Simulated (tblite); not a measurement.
C5H14N2Si2: geometry relaxation (part 1 of 2)

C5H14N2Si2, computed with GFN2-xTB geometry optimisation, gas phase (tblite 0.8.0).

It belongs to a series of runs on one base structure; here: Si replaced by C.

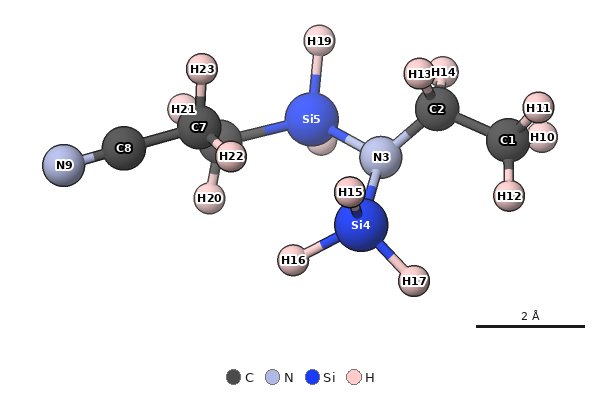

The structure as given in the input (ball-and-stick view, seen at a tilt; atoms are numbered from 1 in the order of the input). Bond lengths as drawn: C–C 1.47 to 1.51 Å, C–H 1.10 to 1.14 Å, C–N 1.18 to 1.44 Å, C–Si 1.83 Å, H–Si 1.45 to 1.48 Å and N–Si 1.73 to 1.75 Å.

## Input
```
{"job": {"kind": "relax", "xc": "GFN2-xTB", "basis": "xTB"}, "charge": 0, "multiplicity": 1}
C     -3.293300     0.441900     0.440300
C     -1.974700    -0.061500     0.858700
N     -1.000600    -0.267200    -0.175000
Si    -0.573600     1.144500    -1.121800
Si     0.220600    -1.438400     0.197900
C      1.952200    -1.014300    -0.195600
C      2.493400     0.258300     0.402100
C      3.890200     0.387000    -0.030800
N      5.007800     0.488900    -0.382100
H     -4.008900    -0.426700     0.304400
H     -3.754200     1.068600     1.260600
H     -3.313900     1.074300    -0.463000
H     -1.537600     0.542100     1.683700
H     -2.139400    -1.094100     1.302900
H     -0.206500     2.252700    -0.211700
H      0.629900     0.876500    -1.929300
H     -1.580800     1.645000    -2.033300
H     -0.111800    -2.692000    -0.516800
H      0.142800    -1.757900     1.639500
H      2.080600    -1.023300    -1.298900
H      2.600200    -1.829200     0.189500
H      1.955700     1.176500     0.103500
H      2.517100     0.275500     1.531200
```

The first line tells a small driver script what to run in tblite; the rest is the geometry in Å.

Machine: 1 CPU thread, shared host.

Command:
```bash
OMP_NUM_THREADS=1 python <driver script> task.json out
```

## Log
```
step      E/eV     max force
  0    -738.21149    3.844
  1    -738.20015   11.773
  2    -738.50233    2.853
  3    -738.59316    0.905
  4    -738.61405    0.316
  5    -738.64020    0.901
  6    -738.65711    0.756
  7    -738.66825    0.262
  8    -738.67662    0.282
  9    -738.68735    0.548
 10    -738.69890    0.643
 11    -738.71091    0.455
 12    -738.72170    0.307
 13    -738.73038    0.297
 14    -738.73779    0.386
 15    -738.74587    0.313
 16    -738.75443    0.210
 17    -738.76327    0.284
 18    -738.77243    0.344
 19    -738.78120    0.316
 20    -738.78830    0.260
 21    -738.79381    0.213
 22    -738.79923    0.193
 23    -738.80553    0.224
 24    -738.81233    0.209
 25    -738.81863    0.180
 26    -738.82467    0.175
 27    -738.83196    0.238
 28    -738.84194    0.318
 29    -738.85507    0.350
 30    -738.86914    0.261
 31    -738.87975    0.322
 32    -738.88225    0.457
 33    -738.89330    0.202
 34    -738.90054    0.240
 35    -738.91186    0.249
 36    -738.92162    0.276
 37    -738.93133    0.257
 38    -738.93912    0.223
 39    -738.94613    0.151
 40    -738.94833    0.245
 41    -738.95250    0.216
 42    -738.95545    0.100
 43    -738.95722    0.068
 44    -738.95864    0.082
 45    -738.95977    0.090
 46    -738.96097    0.076
 47    -738.96223    0.071
 48    -738.96372    0.083
 49    -738.96533    0.079
 50    -738.96687    0.069
 51    -738.96812    0.065
 52    -738.96911    0.064
 53    -738.96996    0.061
 54    -738.97085    0.057
 55    -738.97172    0.071
 56    -738.97241    0.067
 57    -738.97298    0.068
 58    -738.97369    0.068
 59    -738.97476    0.079
 60    -738.97618    0.089
 61    -738.97754    0.095
 62    -738.97863    0.092
 63    -738.97972    0.085
 64    -738.98129    0.119
 65    -738.98349    0.122
 66    -738.98582    0.106
 67    -738.98773    0.110
 68    -738.98944    0.108
 69    -738.99170    0.155
 70    -738.99456    0.174
 71    -738.99785    0.144
 72    -739.00077    0.198
 73    -739.00391    0.131
 74    -739.00631    0.133
 75    -739.00954    0.228
 76    -739.01315    0.262
 77    -739.01669    0.137
 78    -739.01828    0.141
 79    -739.02070    0.136
 80    -739.02272    0.147
 81    -739.02463    0.083
 82    -739.02602    0.094
 83    -739.02766    0.104
 84    -739.02898    0.109
 85    -739.03034    0.082
 86    -739.03157    0.067
 87    -739.03284    0.113
 88    -739.03403    0.133
 89    -739.03494    0.098
 90    -739.03568    0.086
 91    -739.03642    0.066
 92    -739.03724    0.069
 93    -739.03782    0.049
 94    -739.03870    0.059
 95    -739.03947    0.065
 96    -739.04037    0.095
 97    -739.04131    0.086
 98    -739.04238    0.057
 99    -739.04330    0.076
100    -739.04413    0.076
101    -739.04490    0.065
102    -739.04573    0.050
103    -739.04636    0.046
104    -739.04686    0.050
105    -739.04728    0.042
106    -739.04773    0.112
107    -739.04831    0.103
108    -739.04882    0.067
109    -739.04917    0.034
110    -739.04941    0.032
111    -739.04980    0.054
112    -739.05007    0.044
113    -739.05022    0.022
114    -739.05034    0.027
115    -739.05051    0.035
116    -739.05072    0.033
117    -739.05088    0.027
118    -739.05097    0.024
119    -739.05105    0.021
120    -739.05114    0.024
121    -739.05127    0.033
122    -739.05142    0.030
123    -739.05153    0.028
124    -739.05161    0.023
125    -739.05167    0.018
126    -739.05172    0.020
127    -739.05177    0.020
128    -739.05182    0.024
129    -739.05189    0.025
130    -739.05202    0.039
131    -739.05223    0.053
132    -739.05245    0.044
133    -739.05259    0.026
134    -739.05266    0.025
135    -739.05273    0.025
136    -739.05284    0.037
137    -739.05298    0.036
138    -739.05311    0.018
139    -739.05319    0.015
140    -739.05324    0.019
141    -739.05330    0.024
142    -739.05336    0.018
143    -739.05342    0.017
144    -739.05347    0.017
145    -739.05352    0.020
146    -739.05358    0.022
147    -739.05364    0.017
148    -739.05369    0.014
149    -739.05372    0.010
150    -739.05374    0.009
```

## Trajectory as extended XYZ (Å, eV, eV/Å), 10 of the 151 frames kept, from step=0 to step=150
```
23
Properties=species:S:1:pos:R:3:forces:R:3 step=0 energy=-738.21149
C    -3.2933    0.4419    0.4403   -2.8120   0.5510   0.1390
C    -1.9747   -0.0615    0.8587    0.7760  -1.7400   1.5310
N    -1.0006   -0.2672   -0.1750    0.7600   0.8030  -0.7100
Si   -0.5736    1.1445   -1.1218    0.4980   0.1990   0.0120
Si    0.2206   -1.4384    0.1979   -1.6590  -1.1630   0.5350
C     1.9522   -1.0143   -0.1956    1.6410  -0.4730  -0.6300
C     2.4934    0.2583    0.4021    1.2840   1.0330   0.6390
C     3.8902    0.3870   -0.0308    2.8150   0.5680  -0.8180
N     5.0078    0.4889   -0.3821   -3.6540  -0.4070   1.1230
H    -4.0089   -0.4267    0.3044    0.7240   1.0480  -0.1950
H    -3.7542    1.0686    1.2606    0.4730  -0.6010  -0.7520
H    -3.3139    1.0743   -0.4630    0.2240  -0.4690   0.3950
H    -1.5376    0.5421    1.6837   -0.2070   0.0060  -0.3550
H    -2.1394   -1.0941    1.3029    0.1230   0.9850  -0.1450
H    -0.2065    2.2527   -0.2117   -0.1360  -0.0470   0.0060
H     0.6299    0.8765   -1.9293   -0.2560  -0.1350   0.0750
H    -1.5808    1.6450   -2.0333   -0.3620  -0.1050  -0.0850
H    -0.1118   -2.6920   -0.5168   -0.0340   0.1750   0.0000
H     0.1428   -1.7579    1.6395    0.0590   0.1240  -0.0390
H     2.0806   -1.0233   -1.2989    0.0930   0.1690   0.6080
H     2.6002   -1.8292    0.1895   -0.3420   0.2250  -0.3330
H     1.9557    1.1765    0.1035    0.1500  -0.4250  -0.0800
H     2.5171    0.2755    1.5312   -0.1580  -0.3220  -0.9220
23
Properties=species:S:1:pos:R:3:forces:R:3 step=17 energy=-738.76327
C    -3.3156    0.4351    0.4096   -0.0760  -0.0090  -0.0450
C    -1.9636   -0.0477    0.9309   -0.0650   0.0710   0.1090
N    -0.8814   -0.1461   -0.0413   -0.0050  -0.0340   0.0260
Si   -0.5849    1.2057   -1.0882    0.0030   0.0080  -0.0630
Si    0.2182   -1.4664    0.2106    0.0240  -0.1390   0.0530
C     2.0303   -1.0783   -0.2305    0.0290   0.0480   0.0050
C     2.5558    0.2032    0.4171    0.0330   0.1510   0.0510
C     3.9220    0.4211    0.0265    0.2070  -0.0200  -0.1930
N     4.9938    0.5516   -0.3556   -0.1310   0.0030   0.1390
H    -3.9591   -0.3856    0.1085    0.0480  -0.1050  -0.0180
H    -3.8170    0.9993    1.1939   -0.0600  -0.1070  -0.0080
H    -3.2027    1.0911   -0.4429    0.0390   0.0750  -0.0070
H    -1.6618    0.6478    1.7184    0.1580   0.0890   0.1120
H    -2.0897   -1.0253    1.3995   -0.0430   0.0180  -0.0040
H    -0.2933    2.3874   -0.2696    0.0300   0.0680   0.0060
H     0.5163    0.8073   -1.9495    0.1050   0.0240  -0.0340
H    -1.7316    1.4862   -1.9420   -0.1050   0.0490  -0.1260
H    -0.2369   -2.6365   -0.5517    0.0160   0.0160  -0.0250
H     0.1928   -1.7654    1.6513    0.0470  -0.0190   0.0140
H     2.1678   -0.9896   -1.3066   -0.1010  -0.0270  -0.0770
H     2.6674   -1.9059    0.0800   -0.0770  -0.0970   0.0440
H     1.9728    1.0612    0.0818   -0.0770   0.1000  -0.0610
H     2.4957    0.1767    1.5056    0.0010  -0.1620   0.1020
23
Properties=species:S:1:pos:R:3:forces:R:3 step=33 energy=-738.89330
C    -3.2782    0.3763    0.4002    0.0260   0.0100   0.0040
C    -1.9263    0.0852    1.0363    0.1210   0.0640  -0.0870
N    -0.8267   -0.0327    0.0825    0.1010  -0.0480  -0.1030
Si   -0.6019    1.2092   -1.1273   -0.0650  -0.0130  -0.0220
Si    0.1832   -1.4381    0.2316   -0.0970  -0.1120   0.0490
C     1.9776   -1.0878   -0.2857   -0.1140  -0.1410  -0.0020
C     2.5659    0.1384    0.4064   -0.0420  -0.0370   0.0040
C     3.9264    0.3934    0.0266   -0.0050   0.0590   0.0540
N     5.0178    0.6140   -0.2307    0.1490  -0.0330  -0.1330
H    -3.6240   -0.4679   -0.1954    0.0260   0.0840   0.0650
H    -4.0064    0.6068    1.1791    0.0330  -0.1650  -0.0860
H    -3.1882    1.2487   -0.2418   -0.1070  -0.0290   0.0120
H    -1.7055    0.9001    1.7350    0.0770   0.0350   0.0320
H    -1.9680   -0.8448    1.6074   -0.1250   0.0860   0.0140
H    -0.3944    2.4823   -0.4224    0.0150  -0.0200  -0.0040
H     0.5369    0.8263   -1.9616   -0.0110   0.0280   0.1240
H    -1.7398    1.3511   -2.0442   -0.0230  -0.0380   0.0480
H    -0.3208   -2.5691   -0.5710    0.0000   0.0940   0.0490
H     0.2304   -1.8231    1.6562   -0.0510   0.0560  -0.0780
H     2.0436   -0.9903   -1.3681    0.0840   0.0790   0.0170
H     2.5591   -1.9677   -0.0155    0.1210  -0.0210  -0.0500
H     1.9706    1.0226    0.1689   -0.0200   0.0600   0.0100
H     2.5638   -0.0058    1.4893   -0.0940   0.0000   0.0820
23
Properties=species:S:1:pos:R:3:forces:R:3 step=50 energy=-738.96687
C    -3.2345    0.3292    0.3987    0.0010  -0.0680  -0.0140
C    -1.8587    0.2121    1.0456   -0.0260  -0.0150  -0.0110
N    -0.7724    0.0166    0.0959    0.0220   0.0400   0.0290
Si   -0.6032    1.2177   -1.1551   -0.0560   0.0090   0.0160
Si    0.1571   -1.4418    0.2246   -0.0070   0.0190  -0.0130
C     1.9549   -1.1013   -0.2950   -0.0090  -0.0090  -0.0070
C     2.5469    0.0925    0.4571    0.0080  -0.0090  -0.0020
C     3.9038    0.3428    0.0510   -0.0070   0.0110   0.0420
N     4.9820    0.5326   -0.2803    0.0240  -0.0210  -0.0320
H    -3.3586   -0.4449   -0.3552    0.0140   0.0060   0.0100
H    -4.0106    0.2069    1.1493   -0.0050  -0.0030   0.0560
H    -3.3662    1.3012   -0.0676    0.0370  -0.0070  -0.0570
H    -1.6674    1.1173    1.6334    0.0250   0.0270  -0.0150
H    -1.8641   -0.6340    1.7341   -0.0230   0.0020   0.0240
H    -0.4996    2.5186   -0.4835    0.0070   0.0120  -0.0010
H     0.6007    0.8873   -1.9078   -0.0090   0.0420  -0.0140
H    -1.7541    1.2166   -2.0611   -0.0060   0.0070  -0.0310
H    -0.3946   -2.5307   -0.5926    0.0020  -0.0020  -0.0030
H     0.1633   -1.8101    1.6476   -0.0030  -0.0180  -0.0110
H     2.0182   -0.9095   -1.3651    0.0040  -0.0480  -0.0210
H     2.5610   -1.9863   -0.1008   -0.0050  -0.0030  -0.0050
H     1.9579    0.9911    0.2484    0.0060  -0.0120   0.0570
H     2.5334   -0.0968    1.5341    0.0060   0.0390   0.0050
23
Properties=species:S:1:pos:R:3:forces:R:3 step=67 energy=-738.98773
C    -3.2069    0.2511    0.4012   -0.0160  -0.0530   0.0220
C    -1.8313    0.2735    1.0567   -0.0100   0.0380  -0.0200
N    -0.7449    0.0864    0.1030    0.0170   0.0070   0.0480
Si   -0.6427    1.2847   -1.1646    0.0030  -0.0370   0.0410
Si    0.1308   -1.4105    0.1897    0.0060   0.0250  -0.0150
C     1.9530   -1.1082   -0.2696   -0.0120  -0.0050  -0.0070
C     2.5667    0.0651    0.5000   -0.0030  -0.0110  -0.0050
C     3.9128    0.2852    0.0432   -0.0490   0.0180   0.0510
N     4.9761    0.4241   -0.3539    0.0650   0.0180  -0.0130
H    -3.2725   -0.6117   -0.2560   -0.0430  -0.0260  -0.0290
H    -3.9861    0.1738    1.1565    0.0230   0.0340   0.0040
H    -3.3752    1.1528   -0.1860    0.0170  -0.0860   0.0660
H    -1.6966    1.2303    1.5742    0.0220   0.0250  -0.0390
H    -1.7759   -0.5170    1.8100   -0.0400   0.0500  -0.0630
H    -0.6329    2.5830   -0.4807   -0.0060   0.0070  -0.0070
H     0.5872    1.0605   -1.9152    0.0270  -0.0340   0.0440
H    -1.7753    1.2200   -2.0981    0.0340  -0.0120   0.0220
H    -0.4296   -2.4694   -0.6646    0.0190   0.0490  -0.0200
H     0.0772   -1.8488    1.5944    0.0180   0.0350  -0.0420
H     2.0625   -0.9204   -1.3378   -0.0530  -0.0240  -0.0050
H     2.5337   -2.0061   -0.0549   -0.0430  -0.0230  -0.0260
H     1.9835    0.9759    0.3359    0.0110  -0.0060  -0.0080
H     2.5817   -0.1473    1.5723    0.0150   0.0100   0.0020
```

Time and hardware: the GFN2-xTB geometry optimisation behind this (23 atoms in its input) took 1.7 s (wall time) on one thread of Arm Neoverse V1, with a peak memory of 0.18 GiB. The machine was shared with other jobs, which can slow a run.
